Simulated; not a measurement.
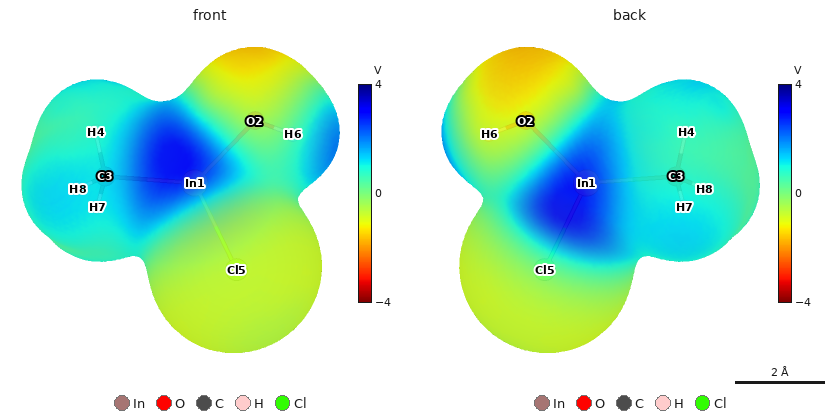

Figure 1: CH$_{4}$ClInO. The electrostatic potential painted on the density surface at 0.002 e/bohr³, seen from the front and from behind; the colour scale runs from red (negative) to blue (positive).

The reactant side of a reaction path; geometry: PBE0-D4/def2-TZVP; core potentials replace the inner electrons of In.

These are results of an electronic-structure code, RKS PBE0-D4/def2-TZVPP, not measurements.

The calculation's input:

```
crystal:
  periodic: [false, false, false]
  atoms:
    - {symbol: In, position_ang: [-0.233891, -0.128710, 0.568854]}
    - {symbol: O, position_ang: [-0.822735, -1.981685, 0.911475]}
    - {symbol: C, position_ang: [0.595345, 0.652446, -1.219620]}
    - {symbol: H, position_ang: [0.702401, -0.141880, -1.956249]}
    - {symbol: Cl, position_ang: [-0.581685, 1.164913, 2.493716]}
    - {symbol: H, position_ang: [-1.163878, -2.085170, 1.803835]}
    - {symbol: H, position_ang: [-0.063718, 1.430198, -1.604521]}
    - {symbol: H, position_ang: [1.568162, 1.089789, -0.997489]}
basis:
  gaussian: {orbitals: def2-TZVPP}
hamiltonian: {xc: pbe0, dispersion: d4}
output: {orbitals: {seedname: orbitals}}
```

Command:

```sh
dft run in.yaml --threads 4 --pin off --events-out ev --progress --plain --max-ram 9574MiB
```

Which sites attract a positive test charge, and which a negative one?

Answer. A positive charge is drawn to the negative regions and a negative charge to the positive ones. The most negative region (about −1.6 V) lies over O2, the most positive (about +3.1 V) over In1. O2 is a likely acceptor of a hydrogen bond.

A run of the PBE0-D4/def2-TZVPP calculation behind this (8 atoms in its input) took 2.4 s on 4 threads of Arm Neoverse V1. The host was shared, so the time is rough. The program was a development build.
